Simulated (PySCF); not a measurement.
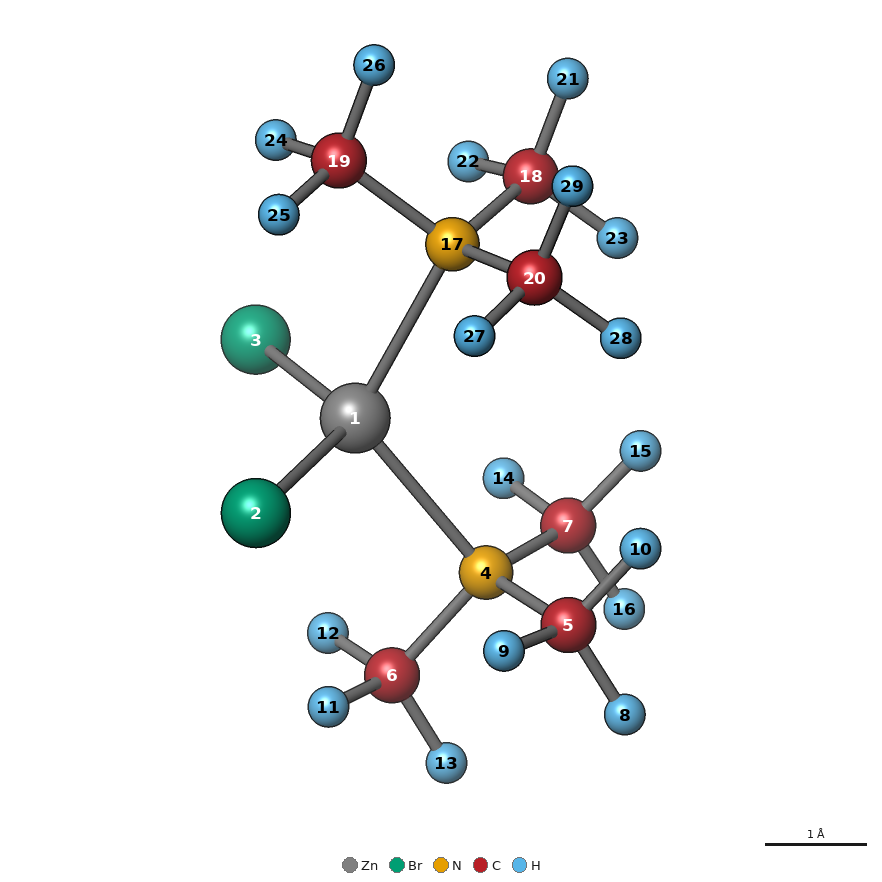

Atoms carry their numbers in the input. Computed geometry: PBE0-D3(BJ)/def2-SVP optimisation. No frequency run is at hand to confirm it as a minimum.

Which atoms are bonded, and how long are the bonds? Leave out bonds to hydrogen.

```csv
bond,length (Å)
Zn1–Br2,2.363
Zn1–Br3,2.361
Zn1–N4,2.139
Zn1–N17,2.139
N4–C5,1.461
N4–C6,1.468
N4–C7,1.461
N17–C18,1.461
N17–C19,1.468
N17–C20,1.461
```

Run time: the PBE0-D3(BJ)/def2-SVP geometry optimisation behind this needed 25 min of wall time on 2 threads of Intel Xeon Platinum 8259CL. Shared host.
